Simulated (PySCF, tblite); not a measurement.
# C4H8O: deprotonation, NMR shifts, part 3 of 4

tblite 0.8.0 and PySCF 2.14.0. Atoms count from 0.

### 18 Geometry optimisation at PBE0-D3(BJ)/ma-def2-SVP

This step treats C₄H₇O−, `CCC[C-]=O`.

Job settings and geometry (Å):

```
{"job": {"xc": "PBE0", "basis": "ma-def2-SVP", "d3": "d3bj", "grid": 1, "kind": "geom"}, "charge": -1, "multiplicity": 1}
C     -1.308962     0.480179     0.894526
C     -0.668649    -0.652298     0.100183
C      0.848569    -0.607573     0.223217
C      1.446817     0.781584    -0.434316
O      2.490012     1.145707     0.177097
H     -2.390800     0.522165     0.742854
H     -1.112234     0.356759     1.959438
H     -0.864306     1.419075     0.572884
H     -0.937511    -0.538075    -0.954995
H     -1.079363    -1.617608     0.444760
H      1.145534    -0.743835     1.275971
H      1.283593    -1.438340    -0.351789
```

Log:

```text
step   0  E = -231.38208335  max force = 0.032772
step   1  E = -231.38548506  max force = 0.009957
step   2  E = -231.38631751  max force = 0.003318
step   3  E = -231.38650225  max force = 0.001565
step   4  E = -231.38657542  max force = 0.001804
step   5  E = -231.38665871  max force = 0.001448
step   6  E = -231.38667881  max force = 0.000874
step   7  E = -231.38668561  max force = 0.000319
optimisation converged
```

Run time: 29 s. Hardware: 1 thread of Arm Neoverse V2, shared host; peak memory 0.49 GiB.

The steps of the relaxation:

```csv
step,energy from step 0 (eV),largest force component (eV/Å)
0,0.0000,1.6852
1,-0.0926,0.5120
2,-0.1152,0.1706
3,-0.1202,0.0805
4,-0.1222,0.0928
5,-0.1245,0.0745
6,-0.1250,0.0449
7,-0.1252,0.0164
```

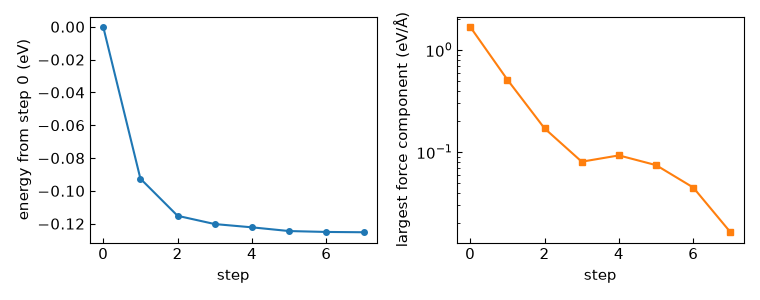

Energy and force, step by step.

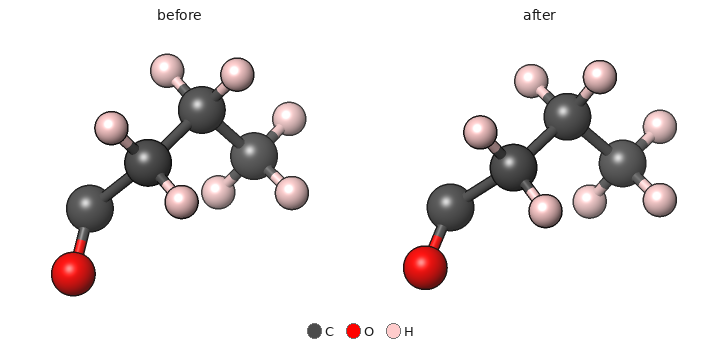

The geometry before (left) and after (right).

Close pairs (by a distance rule), those that changed most:

```csv
bond,before (Å),after (Å),change (Å)
C2–C3,1.649,1.570,-0.079
C3–O4,1.263,1.232,-0.031
C0–H7,1.088,1.102,+0.015
C0–H6,1.090,1.104,+0.014
C1–H8,1.095,1.107,+0.012
C2–H10,1.102,1.114,+0.012
C0–H5,1.093,1.105,+0.011
C2–H11,1.100,1.109,+0.009
```

The final coordinates are the input of the step that follows.

```csv
at the end point,value
point group (found at 0.08 Å tolerance),C1
"rotational constants (GHz, main isotopes)","12.206, 2.725, 2.457"
```

### 19 Harmonic vibrations (C4H7O−, CCC[C-]=O, multiplicity 1): PBE0-D3(BJ)/ma-def2-SVP

Job settings and geometry (Å):

```
{"job": {"xc": "PBE0", "basis": "ma-def2-SVP", "d3": "d3bj", "grid": 2, "kind": "hessian"}, "charge": -1, "multiplicity": 1}
C     -1.323851     0.491129     0.963845
C     -0.686909    -0.590430     0.101641
C      0.830695    -0.593912     0.215871
C      1.501936     0.625738    -0.510759
O      2.602931     0.941965    -0.058381
H     -2.421625     0.529851     0.847055
H     -1.101012     0.330277     2.033265
H     -0.912775     1.474780     0.683870
H     -0.933708    -0.391253    -0.958437
H     -1.116990    -1.577246     0.354862
H      1.165802    -0.650920     1.276544
H      1.249151    -1.481656    -0.299696
```

Log:

```text
coarse grid: 9776 points
cycle   1  E = -231.1884443605  dE =  3.335e-01  |g| = 7.724e-01  |ddm| = 3.650e+00
cycle   2  E = -229.5626033827  dE =  1.626e+00  |g| = 2.234e+00  |ddm| = 1.592e+02
cycle   3  E = -231.3150999090  dE = -1.752e+00  |g| = 3.106e-01  |ddm| = 1.590e+02
cycle   4  E = -231.3402019396  dE = -2.510e-02  |g| = 1.382e-01  |ddm| = 1.228e+00
cycle   5  E = -231.3455796568  dE = -5.378e-03  |g| = 2.928e-02  |ddm| = 8.340e-01
cycle   6  E = -231.3457155296  dE = -1.359e-04  |g| = 2.073e-02  |ddm| = 1.524e-01
cycle   7  E = -231.3458127674  dE = -9.724e-05  |g| = 5.016e-03  |ddm| = 1.430e-01
cycle   8  E = -231.3458203067  dE = -7.539e-06  |g| = 1.454e-03  |ddm| = 2.820e-02
final grid: 93648 points
cycle   9  E = -231.3866804758  dE = -6.921e-06  |g| = 1.161e-02  |ddm| = 1.161e-01
cycle  10  E = -231.3865987382  dE =  8.174e-05  |g| = 2.320e-02  |ddm| = 4.365e-02
cycle  11  E = -231.3867083012  dE = -1.096e-04  |g| = 2.005e-03  |ddm| = 3.348e-02
cycle  12  E = -231.3867092515  dE = -9.503e-07  |g| = 1.633e-04  |ddm| = 4.420e-03
cycle  13  E = -231.3867092596  dE = -8.037e-09  |g| = 5.183e-05  |ddm| = 8.731e-04
cycle  14  E = -231.3867092605  dE = -8.918e-10  |g| = 2.350e-05  |ddm| = 8.002e-04
cycle  15  E = -231.3867092607  dE = -1.929e-10  |g| = 6.968e-06  |ddm| = 2.047e-04
cycle  16  E = -231.3867092607  dE = -2.092e-11  |g| = 1.986e-06  |ddm| = 1.090e-04
converged SCF energy = -231.3867092607

mode    cm-1
  1      70.3
  2     151.2
  3     228.5
  4     316.7
  5     385.3
  6     526.9
  7     698.8
  8     734.1
  9     838.8
 10     913.5
 11     995.2
 12    1032.7
 13    1109.9
 14    1194.0
 15    1224.2
 16    1289.3
 17    1338.3
 18    1372.9
 19    1397.5
 20    1440.4
 21    1456.3
 22    1474.8
 23    1638.1
 24    2940.4
 25    3011.1
 26    3019.9
 27    3037.5
 28    3060.0
 29    3100.8
 30    3126.9
ZPE 257.939  H(298)-E 276.772  G(298)-E 181.090 kJ/mol  S 320.92 J/(mol K)
```

Run time: 3 min. Hardware: 1 thread of Arm Neoverse V2, shared host; peak memory 1.8 GiB.

Zero-point energy 257.94 kJ/mol (xTB gave 252.02).

### 20 Single point (C₄H₇O−, CCC[C-]=O, multiplicity 1): wB97X-D3(BJ)/ma-def2-TZVP

Geometry: PBE0-D3(BJ)/ma-def2-SVP.

Settings changed since step 19:

```diff
@@ -1,2 +1,2 @@
-{"job": {"xc": "PBE0", "basis": "ma-def2-SVP", "d3": "d3bj", "grid": 2, "kind": "hessian"}, "charge": -1, "multiplicity": 1}
+{"job": {"kind": "sp", "xc": "wB97X", "basis": "ma-def2-TZVP", "d3": "d3bj", "grid": 2}, "charge": -1, "multiplicity": 1}
 C     -1.323851     0.491129     0.963845
```

Log:

```text
coarse grid: 9776 points
cycle   1  E = -231.8599631517  dE =  4.762e-01  |g| = 8.068e-01  |ddm| = 2.492e+00
cycle   2  E = -231.6772647481  dE =  1.827e-01  |g| = 1.304e+00  |ddm| = 2.171e+02
cycle   3  E = -232.0110791743  dE = -3.338e-01  |g| = 8.492e-02  |ddm| = 2.012e+02
cycle   4  E = -232.0132974859  dE = -2.218e-03  |g| = 4.653e-02  |ddm| = 5.702e+00
cycle   5  E = -232.0140014024  dE = -7.039e-04  |g| = 1.244e-02  |ddm| = 1.553e+00
cycle   6  E = -232.0141202707  dE = -1.189e-04  |g| = 3.990e-03  |ddm| = 1.527e+00
cycle   7  E = -232.0141432291  dE = -2.296e-05  |g| = 1.791e-03  |ddm| = 4.542e-01
cycle   8  E = -232.0141482266  dE = -4.997e-06  |g| = 6.906e-04  |ddm| = 1.469e-01
final grid: 93648 points
cycle   9  E = -232.0045528179  dE = -3.947e-05  |g| = 4.733e-03  |ddm| = 8.078e-02
cycle  10  E = -232.0045508899  dE =  1.928e-06  |g| = 6.001e-03  |ddm| = 2.089e-02
cycle  11  E = -232.0045571007  dE = -6.211e-06  |g| = 5.335e-04  |ddm| = 7.693e-03
cycle  12  E = -232.0045572172  dE = -1.165e-07  |g| = 2.211e-04  |ddm| = 5.391e-03
cycle  13  E = -232.0045572508  dE = -3.356e-08  |g| = 6.991e-05  |ddm| = 3.756e-03
cycle  14  E = -232.0045572651  dE = -1.434e-08  |g| = 2.865e-05  |ddm| = 3.622e-03
cycle  15  E = -232.0045572673  dE = -2.176e-09  |g| = 1.121e-05  |ddm| = 1.768e-03
converged SCF energy = -232.0045572673
```

Wall time 9.3 s (1 thread of Arm Neoverse V2, shared host); peak memory 0.71 GiB.

### 21 Single point (C4H7O radical): wB97X-D3(BJ)/ma-def2-TZVP

Geometry: PBE0-D3(BJ)/ma-def2-SVP, that of another charge or spin state.

Settings changed since step 20:

```diff
@@ -1,2 +1,2 @@
-{"job": {"kind": "sp", "xc": "wB97X", "basis": "ma-def2-TZVP", "d3": "d3bj", "grid": 2}, "charge": -1, "multiplicity": 1}
+{"job": {"kind": "sp", "xc": "wB97X", "basis": "ma-def2-TZVP", "d3": "d3bj", "grid": 2}, "charge": 0, "multiplicity": 2}
 C     -1.323851     0.491129     0.963845
```

Log:

```text
final grid: 93648 points
cycle   1  E = -231.9668778429  dE = -4.337e-02  |g| = 1.889e-01  |ddm| = 3.981e+00
cycle   2  E = -231.9762838588  dE = -9.406e-03  |g| = 1.242e-01  |ddm| = 4.026e-01
cycle   3  E = -231.9816667339  dE = -5.383e-03  |g| = 3.508e-02  |ddm| = 1.217e-01
cycle   4  E = -231.9821396436  dE = -4.729e-04  |g| = 7.185e-03  |ddm| = 4.175e-02
cycle   5  E = -231.9822167433  dE = -7.710e-05  |g| = 1.976e-03  |ddm| = 6.174e-02
cycle   6  E = -231.9822229443  dE = -6.201e-06  |g| = 8.718e-04  |ddm| = 1.112e-02
cycle   7  E = -231.9822239097  dE = -9.654e-07  |g| = 2.658e-04  |ddm| = 2.670e-03
cycle   8  E = -231.9822240627  dE = -1.530e-07  |g| = 1.095e-04  |ddm| = 1.520e-03
cycle   9  E = -231.9822240936  dE = -3.086e-08  |g| = 5.065e-05  |ddm| = 4.066e-04
cycle  10  E = -231.9822241011  dE = -7.554e-09  |g| = 3.090e-05  |ddm| = 1.862e-04
converged SCF energy = -231.9822241011
```

It took 15 s on 1 thread of Arm Neoverse V2, shared host; peak memory 0.81 GiB.

### 22 Single point (C₄H₇O−, CCC[C-]=O, multiplicity 1): wB97X-D3(BJ)/ma-def2-TZVP in toluene

Geometry: PBE0-D3(BJ)/ma-def2-SVP.

Settings changed since step 21:

```diff
@@ -1,2 +1,2 @@
-{"job": {"kind": "sp", "xc": "wB97X", "basis": "ma-def2-TZVP", "d3": "d3bj", "grid": 2}, "charge": 0, "multiplicity": 2}
+{"job": {"kind": "sp", "xc": "wB97X", "basis": "ma-def2-TZVP", "d3": "d3bj", "grid": 2, "solvent": "toluene"}, "charge": -1, "multiplicity": 1}
 C     -1.323851     0.491129     0.963845
```

Log:

```text
final grid: 93648 points
cycle   1  E = -232.0600853844  dE = -1.751e-03  |g| = 2.728e-02  |ddm| = 5.123e+00
cycle   2  E = -232.0603291319  dE = -2.437e-04  |g| = 2.068e-02  |ddm| = 1.190e+00
cycle   3  E = -232.0604335160  dE = -1.044e-04  |g| = 6.091e-03  |ddm| = 3.600e-01
cycle   4  E = -232.0604559064  dE = -2.239e-05  |g| = 3.576e-03  |ddm| = 3.147e-01
cycle   5  E = -232.0604645679  dE = -8.661e-06  |g| = 6.525e-04  |ddm| = 2.018e-01
cycle   6  E = -232.0604654487  dE = -8.808e-07  |g| = 2.697e-04  |ddm| = 4.652e-02
cycle   7  E = -232.0604655963  dE = -1.476e-07  |g| = 9.604e-05  |ddm| = 8.626e-03
cycle   8  E = -232.0604656127  dE = -1.642e-08  |g| = 5.524e-05  |ddm| = 1.612e-03
cycle   9  E = -232.0604656185  dE = -5.810e-09  |g| = 2.600e-05  |ddm| = 1.236e-03
converged SCF energy = -232.0604656185
```

Wall time 9 s (1 thread of Arm Neoverse V2, shared host); peak memory 0.8 GiB.

### 23 Single point (C₄H₇O−, CCC[C-]=O, multiplicity 1): wB97X-D3(BJ)/ma-def2-TZVP in N,N-dimethylformamide

Geometry: PBE0-D3(BJ)/ma-def2-SVP.

Settings changed since step 22:

```diff
@@ -1,2 +1,2 @@
-{"job": {"kind": "sp", "xc": "wB97X", "basis": "ma-def2-TZVP", "d3": "d3bj", "grid": 2, "solvent": "toluene"}, "charge": -1, "multiplicity": 1}
+{"job": {"kind": "sp", "xc": "wB97X", "basis": "ma-def2-TZVP", "d3": "d3bj", "grid": 2, "solvent": "N,N-dimethylformamide"}, "charge": -1, "multiplicity": 1}
 C     -1.323851     0.491129     0.963845
```

Log:

```text
final grid: 93648 points
cycle   1  E = -232.1029769581  dE = -5.937e-03  |g| = 4.576e-02  |ddm| = 6.775e+00
cycle   2  E = -232.1038872482  dE = -9.103e-04  |g| = 3.261e-02  |ddm| = 1.290e+00
cycle   3  E = -232.1041664460  dE = -2.792e-04  |g| = 1.162e-02  |ddm| = 3.145e-01
cycle   4  E = -232.1042490837  dE = -8.264e-05  |g| = 6.541e-03  |ddm| = 3.232e-01
cycle   5  E = -232.1042717478  dE = -2.266e-05  |g| = 1.033e-03  |ddm| = 1.591e-01
cycle   6  E = -232.1042733717  dE = -1.624e-06  |g| = 3.925e-04  |ddm| = 2.322e-02
cycle   7  E = -232.1042736992  dE = -3.275e-07  |g| = 1.583e-04  |ddm| = 6.549e-03
cycle   8  E = -232.1042737482  dE = -4.899e-08  |g| = 9.338e-05  |ddm| = 1.413e-03
cycle   9  E = -232.1042737667  dE = -1.848e-08  |g| = 4.415e-05  |ddm| = 6.865e-04
cycle  10  E = -232.1042737728  dE = -6.134e-09  |g| = 1.607e-05  |ddm| = 5.097e-04
converged SCF energy = -232.1042737728
```

Run time: 9.8 s. Hardware: 1 thread of Arm Neoverse V2, shared host; peak memory 0.8 GiB.

### 24 Deprotonation: wB97X-D3(BJ)/ma-def2-TZVP

This step combines the energies above: geometries from PBE0-D3(BJ)/ma-def2-SVP, zero-point and thermal terms from PBE0-D3(BJ)/ma-def2-SVP.

Job settings and geometry (Å):

```
{"job": {"kind": "ac", "geom": {"xc": "PBE0", "basis": "ma-def2-SVP", "d3": "d3bj", "grid": 1}, "hess": 1, "level": {"xc": "wB97X", "basis": "ma-def2-TZVP", "d3": "d3bj", "solvents": ["toluene", "N,N-dimethylformamide"]}}, "charge": 0, "multiplicity": 1}
C     -1.315547     0.492601     0.904046
C     -0.654886    -0.606491     0.085314
C      0.866358    -0.626632     0.218618
C      1.525083     0.590215    -0.364345
O      2.407519     1.219640     0.157688
H     -2.410595     0.463555     0.803392
H     -1.075144     0.391867     1.974165
H     -0.981052     1.493687     0.587480
H     -0.925632    -0.494742    -0.979674
H     -1.048317    -1.589430     0.390354
H      1.189045    -0.735492     1.266004
H      1.273471    -1.489666    -0.341158
H      1.140776     0.892725    -1.376441
```

Output (the driver's rows laid out field by field):

```text
deprotonation site by site, wB97X-D3(BJ)/ma-def2-TZVP // PBE0-D3(BJ)/ma-def2-SVP

row 1
  formula                 C4H7O
  charge                  -1
  multiplicity            1
  smiles                  CC/C=C/[O-]
  kept                    yes
  pieces                  1
  point_group             C1
  atom                    2
  element                 C
  electronic              1575.46
  enthalpy                1542.77
  free_energy             1512.39
  solution                toluene 1377.54, N,N-dimethylformamide 1278.45
  share_gas               1.0
  share_solution          toluene 1.0, N,N-dimethylformamide 1.0

row 2
  formula                 C4H7O
  charge                  -1
  multiplicity            1
  smiles                  CCC[C-]=O
  kept                    yes
  pieces                  1
  point_group             C1
  atom                    3
  element                 C
  electronic              1688.95
  enthalpy                1655.77
  free_energy             1623.76
  solution                toluene 1487.27, N,N-dimethylformamide 1383.6
  vertical_detachment_ev  0.608
  share_gas               3.082e-20
  share_solution          toluene 5.972e-20, N,N-dimethylformamide 3.789e-19
```

Run time: 12 min. Hardware: 1 thread of Arm Neoverse V2, shared host; peak memory 0.8 GiB.

Energy needed to remove a proton (kJ/mol, gas phase, 298 K for the thermal columns):

```csv
site,product,electronic,enthalpy,free energy
C2,CC/C=C/[O-],1575.5,1542.8,1512.4
C3,CCC[C-]=O,1689.0,1655.8,1623.8
```

Free energies in a continuum (kJ/mol, same sign; the bare proton is left unsolvated, so these are no solution acidities or basicities): N,N-dimethylformamide: C2 1278.5, C3 1383.6; toluene: C2 1377.5, C3 1487.3.

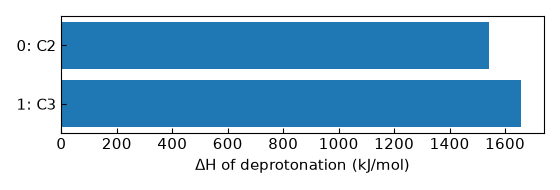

Energy needed to remove a proton, as enthalpies.

### 25 NMR shifts: GIAO PBE0/pcSseg-1

Settings changed since step 24:

```diff
@@ -1,2 +1,2 @@
-{"job": {"kind": "ac", "geom": {"xc": "PBE0", "basis": "ma-def2-SVP", "d3": "d3bj", "grid": 1}, "hess": 1, "level": {"xc": "wB97X", "basis": "ma-def2-TZVP", "d3": "d3bj", "solvents": ["toluene", "N,N-dimethylformamide"]}}, "charge": 0, "multiplicity": 1}
+{"job": {"kind": "nmr", "xc": "PBE0", "basis": "pcSseg-1", "pop": false}, "charge": 0, "multiplicity": 1}
 C     -1.315547     0.492601     0.904046
```

Level: GIAO PBE0/pcSseg-1 NMR shielding, non-relativistic, gas phase.

Log:

```text
coarse grid: 10392 points
cycle   1  E = -231.9913876649  dE =  4.609e-01  |g| = 7.667e-01  |ddm| = 2.964e+00
cycle   2  E = -231.6281464998  dE =  3.632e-01  |g| = 1.567e+00  |ddm| = 2.043e+00
cycle   3  E = -232.1082581893  dE = -4.801e-01  |g| = 1.449e-01  |ddm| = 1.571e+00
cycle   4  E = -232.1127592548  dE = -4.501e-03  |g| = 6.000e-02  |ddm| = 1.531e-01
cycle   5  E = -232.1135905518  dE = -8.313e-04  |g| = 9.061e-03  |ddm| = 4.978e-02
cycle   6  E = -232.1136068339  dE = -1.628e-05  |g| = 3.121e-03  |ddm| = 7.639e-03
cycle   7  E = -232.1136088035  dE = -1.970e-06  |g| = 8.479e-04  |ddm| = 3.431e-03
final grid: 99016 points
cycle   8  E = -232.1543484016  dE = -1.090e-05  |g| = 1.192e-02  |ddm| = 2.061e-02
cycle   9  E = -232.1542760333  dE =  7.237e-05  |g| = 2.284e-02  |ddm| = 2.248e-02
cycle  10  E = -232.1543763534  dE = -1.003e-04  |g| = 2.110e-03  |ddm| = 1.577e-02
cycle  11  E = -232.1543773260  dE = -9.726e-07  |g| = 1.573e-04  |ddm| = 1.570e-03
cycle  12  E = -232.1543773313  dE = -5.291e-09  |g| = 5.721e-05  |ddm| = 2.165e-04
cycle  13  E = -232.1543773321  dE = -7.271e-10  |g| = 1.531e-05  |ddm| = 5.760e-05
converged SCF energy = -232.1543773321

GIAO shielding tensors (ppm)
atom      isotropic    diamagn.    paramagn.     s11        s22        s33       span
  0 C      168.971     247.382     -78.411    157.636    165.104    184.173     26.537
  1 C      165.069     247.613     -82.544    160.218    163.798    171.191     10.973
  2 C      136.526     251.081    -114.555    116.569    133.493    159.517     42.948
  3 C      -23.188     249.183    -272.371   -119.744    -33.380     83.561    203.305
  4 O     -391.938     396.463    -788.400  -1033.141   -477.471    334.798   1367.939
  5 H       30.131      28.560       1.571     25.706     27.534     37.152     11.446
  6 H       30.474      29.551       0.923     26.585     28.309     36.528      9.943
  7 H       30.487      30.122       0.365     26.414     28.957     36.089      9.676
  8 H       29.401      31.136      -1.735     24.971     28.124     35.107     10.136
  9 H       29.755      30.249      -0.494     25.216     28.195     35.853     10.637
 10 H       29.293      31.028      -1.735     26.514     28.540     32.825      6.311
 11 H       29.066      29.712      -0.645     25.465     27.431     34.303      8.837
 12 H       21.579      28.857      -7.278     19.268     20.524     24.945      5.677
```

Wall time 6.2 s (1 thread of Arm Neoverse V2, shared host); peak memory 0.57 GiB.

No reference compound was run at this level, so shieldings alone are listed. Atoms listed in one row are averaged.

```csv
atoms,environment,σ (ppm)
C3,aldehyde carbonyl carbon,-23.2
C2,sp3 CH2 α to a carbonyl,136.5
C1,sp3 CH2,165.1
C0,methyl carbon,169.0
H12,hydrogen on an aldehyde carbonyl carbon,21.58
"H10, H11",hydrogen on an sp3 CH2 α to a carbonyl,29.18
"H8, H9",hydrogen on an sp3 CH2,29.58
"H5, H6, H7",hydrogen on a methyl carbon,30.36
O4,aldehyde oxygen,-391.9
```

### 26 NMR shifts (C4H7O−, CC/C=C/[O-], multiplicity 1): GIAO PBE0/pcSseg-1

Job settings and geometry (Å):

```
{"job": {"kind": "nmr", "xc": "PBE0", "basis": "pcSseg-1", "pop": false}, "charge": -1, "multiplicity": 1}
C     -1.499261     0.298342     0.989176
C     -0.626828    -0.397716    -0.063844
C      0.847284    -0.311745     0.167817
C      1.698830     0.424118    -0.643794
O      2.942623     0.609648    -0.574571
H     -2.582927     0.180311     0.788517
H     -1.298289    -0.110391     1.994479
H     -1.266619     1.375452     1.029332
H     -0.849794     0.052419    -1.051433
H     -0.980440    -1.451676    -0.137839
H      1.274567    -0.846053     1.028688
H      1.145689     0.921965    -1.505098
```

Level: GIAO PBE0/pcSseg-1 NMR shielding, non-relativistic, gas phase.

Log:

```text
coarse grid: 9776 points
cycle   1  E = -231.3355220444  dE =  4.586e-01  |g| = 8.862e-01  |ddm| = 2.949e+00
cycle   2  E = -230.0596591124  dE =  1.276e+00  |g| = 2.334e+00  |ddm| = 8.482e+00
cycle   3  E = -231.4766895675  dE = -1.417e+00  |g| = 3.676e-01  |ddm| = 8.135e+00
cycle   4  E = -231.5045373269  dE = -2.785e-02  |g| = 2.172e-01  |ddm| = 6.620e-01
cycle   5  E = -231.5156488554  dE = -1.111e-02  |g| = 4.087e-02  |ddm| = 2.272e-01
cycle   6  E = -231.5159657809  dE = -3.169e-04  |g| = 2.117e-02  |ddm| = 5.940e-02
cycle   7  E = -231.5160763581  dE = -1.106e-04  |g| = 3.110e-03  |ddm| = 2.500e-02
cycle   8  E = -231.5160787001  dE = -2.342e-06  |g| = 8.075e-04  |ddm| = 6.797e-03
final grid: 93648 points
cycle   9  E = -231.5565478660  dE = -7.806e-06  |g| = 1.102e-02  |ddm| = 2.226e-02
cycle  10  E = -231.5564776014  dE =  7.026e-05  |g| = 2.155e-02  |ddm| = 3.042e-02
cycle  11  E = -231.5565720095  dE = -9.441e-05  |g| = 2.120e-03  |ddm| = 2.344e-02
cycle  12  E = -231.5565730638  dE = -1.054e-06  |g| = 1.901e-04  |ddm| = 2.449e-03
cycle  13  E = -231.5565730706  dE = -6.725e-09  |g| = 8.038e-05  |ddm| = 3.368e-04
cycle  14  E = -231.5565730721  dE = -1.483e-09  |g| = 2.514e-05  |ddm| = 1.161e-04
cycle  15  E = -231.5565730722  dE = -1.687e-10  |g| = 5.406e-06  |ddm| = 3.815e-05
converged SCF energy = -231.5565730722

GIAO shielding tensors (ppm)
atom      isotropic    diamagn.    paramagn.     s11        s22        s33       span
  0 C      158.702     247.588     -88.885    139.221    153.190    183.696     44.475
  1 C      155.804     244.085     -88.281    139.874    158.749    168.789     28.915
  2 C      106.585     254.769    -148.183     34.827    132.705    152.223    117.396
  3 C       15.145     245.141    -229.996    -88.542     64.535     69.442    157.984
  4 O        4.278     398.922    -394.644   -205.021    -66.179    284.035    489.056
  5 H       30.497      29.881       0.616     26.327     27.978     37.186     10.859
  6 H       30.845      30.577       0.268     27.794     29.343     35.398      7.604
  7 H       30.974      30.383       0.591     28.347     29.232     35.343      6.995
  8 H       29.609      31.040      -1.431     25.860     28.964     34.002      8.142
  9 H       29.235      30.216      -0.981     22.840     29.477     35.387     12.547
 10 H       28.162      32.905      -4.742     25.831     28.585     30.071      4.240
 11 H       23.177      30.009      -6.832     20.562     23.071     25.897      5.335
```

It took 5.7 s on 1 thread of Arm Neoverse V2, shared host; peak memory 0.57 GiB.

No reference compound was run at this level, so shieldings alone are listed. Atoms listed in one row are averaged.

```csv
atoms,environment,σ (ppm)
C3,alkene CH,15.1
C2,alkene CH,106.6
C1,allylic sp3 CH2,155.8
C0,methyl carbon,158.7
H11,hydrogen on an alkene CH,23.18
H10,hydrogen on an alkene CH,28.16
"H8, H9",hydrogen on an allylic sp3 CH2,29.42
"H5, H6, H7",hydrogen on a methyl carbon,30.77
O4,oxygen bonded to C,4.3
```

[end of part 3 of 4]
